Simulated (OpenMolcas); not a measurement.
**A workflow on CHClFNSi (SMILES FC1=N[SiH]1Cl)**

We compute a series of 14 runs (HF/6-31G*, CASSCF(2,2)/6-31G*, CASPT2(2,2)/6-31G*, PC-NEVPT2(2,2)/6-31G*, SC-NEVPT2(2,2)/6-31G*, CASPT2(1,2)/6-31G*, MC-PDFT[tOreLYP](2,2)/6-31G*, CASPT2[IPEA 0](2,2)/6-31G*, and more) of CHClFNSi. 

The calculation is run with OpenMolcas 26.06.

1 further run of the same task is left out (it didn't finish).

## 1. The system as given

The species is CHClFNSi (6 atoms), meant as a singlet with charge 0. SMILES: `FC1=N[SiH]1Cl`. The shape is that of a PBE0-D4/def2-TZVP optimisation.

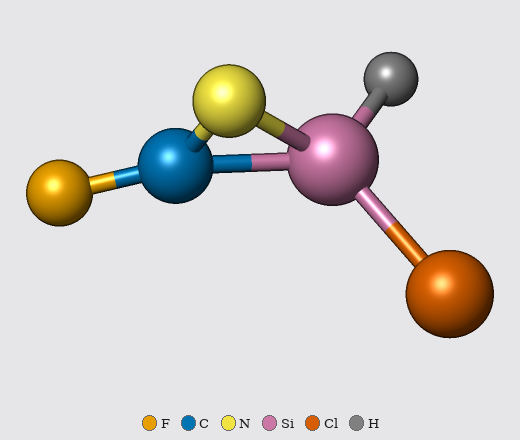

Viewed from a chosen angle; fluorine amber, carbon blue, nitrogen yellow, silicon pink, chlorine orange, hydrogen grey.

## 2. The energy at HF/6-31G(d) (RICD fitting, Cartesian functions) (run 1)

step1.input

```
&GATEWAY
COORD
6
angstrom
F        0.158300      -2.281300      -0.638700
C        0.216600      -1.043700      -0.212100
N        1.240300      -0.391700       0.161000
Si      -0.233900       0.593200       0.234800
Cl      -0.525700       2.070200      -1.116500
H       -0.813600       0.989400       1.525400
BASIS=6-31G*
GROUP=NoSym
RICD
&SEWARD
&SCF
PRORBITALS=1 1
```

Run with:

```bash
$ export MOLCAS_MEM=1860
$ pymolcas step1.input > step1.log
```

Log, cut to the lines that bear on the results:

```text
--- Start Module: gateway ---
[...]
--- Stop Module: gateway /rc=_RC_ALL_IS_WELL_ ---
--- Start Module: seward ---
[...]
      Basis functions           85
--- Stop Module: seward /rc=_RC_ALL_IS_WELL_ ---
--- Start Module: scf ---
[...]
       Convergence after  13 Iterations
[...]
::    Total SCF energy                               -940.7216869192
[...]
      Total spin, S                                     0.0000000000
[...]
      Total electronic charge=   54.000000
      Total            charge=   -0.000000
[...]
      Dipole Moment (debye):
      Origin of the operator (angstrom)=   -0.0254    0.2628   -0.3980
                   X= -2.2096E+00               Y=  1.0518E+00               Z=  1.2203E+00           Total=  2.7345E+00
      Quadrupole Moment (debye*angstrom):
[...]
--- Stop Module: scf /rc=_RC_ALL_IS_WELL_ ---
[...]
```

Wall time 2 s (1 thread of Intel Xeon 6975P-C (Granite Rapids), shared host); peak memory 0.08 GiB.

## 3. The excited states at CASSCF(2,2)/6-31G(d) (RICD fitting, Cartesian functions, 3 states averaged) (run 2)

step2.inp

```
&gateway
  coord
  6
  angstrom
  F        0.158300      -2.281300      -0.638700
  C        0.216600      -1.043700      -0.212100
  N        1.240300      -0.391700       0.161000
  Si      -0.233900       0.593200       0.234800
  Cl      -0.525700       2.070200      -1.116500
  H       -0.813600       0.989400       1.525400
  basis=6-31G*
  group=NoSym
  ricd

&seward

&rasscf
  fileorb=$CurrDir/step1.ScfOrb
  spin=1
  nactel=2 0 0
  inactive=26
  ras2=2
  ciroot=3 3 1
  orblisting=NoCore
```

Run with:

```bash
$ export MOLCAS_MEM=1860
$ pymolcas step2.inp > step2.log
```

Log, cut to the lines that bear on the results:

```text
--- Start Module: gateway ---
[...]
--- Stop Module: gateway /rc=_RC_ALL_IS_WELL_ ---
--- Start Module: seward ---
[...]
      Basis functions           85
--- Stop Module: seward /rc=_RC_ALL_IS_WELL_ ---
--- Start Module: rasscf ---
[...]
      Number of active orbitals                  2
[...]
      Spin quantum number                      0.0
[...]
      Active orbitals                            2
[...]
      Number of CSFs                             3
[...]
      Number of root(s) required                 3
[...]
      Convergence after 27 iterations
[...]
      printout of CI-coefficients larger than  0.05 for root  1
      energy=    -940.715824
      conf/sym  11     Coeff  Weight
             1  20   0.50400 0.25402
             2  ud  -0.73933 0.54661
             3  02   0.44651 0.19937
[...]
      Natural orbitals and occupation numbers for root  1
      sym 1:   1.995330   0.004670
      Natural orbitals and occupation numbers for root  2
      sym 1:   1.003321   0.996679
      Natural orbitals and occupation numbers for root  3
      sym 1:   0.004669   1.995331
      ************************************************************************************************************************
      *                                                    Final results                                                     *
[...]
::    RASSCF root number  1 Total energy:   -940.71582423
::    RASSCF root number  2 Total energy:   -940.51846776
::    RASSCF root number  3 Total energy:   -940.28887618
[...]
      Total electronic charge=   54.000000
      Total            charge=   -0.000000
[...]
      Dipole Moment (debye):
      Origin of the operator (angstrom)=   -0.0254    0.2628   -0.3980
                   X= -1.5752E+00               Y=  2.5986E+00               Z=  1.5855E+00           Total=  3.4274E+00
      Quadrupole Moment (debye*angstrom):
[...]
--- Stop Module: rasscf /rc=_RC_ALL_IS_WELL_ ---
[...]
```

Run time: 4.2 s. Hardware: 1 thread of Intel Xeon 6975P-C (Granite Rapids), shared host; peak memory 0.083 GiB.

The roots found:

| excited state | energy (eV) |
| --- | --- |
| 1 | 5.370 |
| 2 | 11.618 |

Runs 3 to 9 aren't shown in full; the table further down has their settings and results.

## 4. The vertical excitations at CASPT2(2,2)/6-31G(d) (RICD fitting, Cartesian functions, ipea shift 0.25 Eh, pt2 variant RMS, 3 states averaged) (run 10)

step10.input

```
&GATEWAY
 Coord
 6
 angstrom
 F        0.158300      -2.281300      -0.638700
 C        0.216600      -1.043700      -0.212100
 N        1.240300      -0.391700       0.161000
 Si      -0.233900       0.593200       0.234800
 Cl      -0.525700       2.070200      -1.116500
 H       -0.813600       0.989400       1.525400
 Basis = 6-31G*
 Group = NoSym
 RICD

&SEWARD

&RASSCF
 FileOrb = $CurrDir/step2.RasOrb
 Spin = 1
 Nactel = 2 0 0
 Inactive = 26
 Ras2 = 2
 CIRoot = 3 3 1
 OrbListing = NoCore

&CASPT2
 RMultistate = all
 IPEA = 0.25
 Imaginary = 0.1
```

Run with:

```bash
$ export MOLCAS_MEM=1860
$ pymolcas step10.input > step10.log
```

Log, cut to the lines that bear on the results:

```text
--- Start Module: gateway ---
[...]
--- Stop Module: gateway /rc=_RC_ALL_IS_WELL_ ---
[...]
      Basis functions           85
[...]
--- Start Module: rasscf ---
[...]
      Number of active orbitals                  2
[...]
      Spin quantum number                      0.0
[...]
      Active orbitals                            2
[...]
      Number of CSFs                             3
[...]
      Number of root(s) required                 3
[...]
      Convergence after  4 iterations
[...]
      printout of CI-coefficients larger than  0.05 for root  1
      energy=    -940.715823
      conf/sym  11     Coeff  Weight
             2  ud  -0.27236 0.07418
             3  02   0.96212 0.92568
[...]
      Natural orbitals and occupation numbers for root  1
      sym 1:   0.004670   1.995330
      Natural orbitals and occupation numbers for root  2
      sym 1:   1.003312   0.996688
      Natural orbitals and occupation numbers for root  3
      sym 1:   1.995331   0.004669
      ************************************************************************************************************************
      *                                                    Final results                                                     *
[...]
::    RASSCF root number  1 Total energy:   -940.71582347
::    RASSCF root number  2 Total energy:   -940.51846752
::    RASSCF root number  3 Total energy:   -940.28887719
[...]
      Total electronic charge=   54.000000
      Total            charge=   -0.000000
[...]
      Dipole Moment (debye):
      Origin of the operator (angstrom)=   -0.0254    0.2628   -0.3980
                   X= -1.5753E+00               Y=  2.5988E+00               Z=  1.5854E+00           Total=  3.4277E+00
      Quadrupole Moment (debye*angstrom):
[...]
--- Stop Module: rasscf /rc=_RC_ALL_IS_WELL_ ---
[...]
--- Start Module: caspt2 ---
[...]
      Reference weight:           0.81767
[...]
::    RMS-CASPT2 Root  1     Total energy:   -941.38776329
::    RMS-CASPT2 Root  2     Total energy:   -941.19468348
::    RMS-CASPT2 Root  3     Total energy:   -940.95362301
[...]
--- Stop Module: caspt2 /rc=_RC_ALL_IS_WELL_ ---
[...]
```

Run time: 4.2 s. Hardware: 1 thread of Intel Xeon 6975P-C (Granite Rapids), shared host; peak memory 0.083 GiB.

The roots found:

| excited state | energy (eV) |
| --- | --- |
| 1 | 5.254 |
| 2 | 11.814 |

Runs 11 to 13 aren't shown in full; the table further down has their settings and results.

(Part 1 of 2 ends here.)
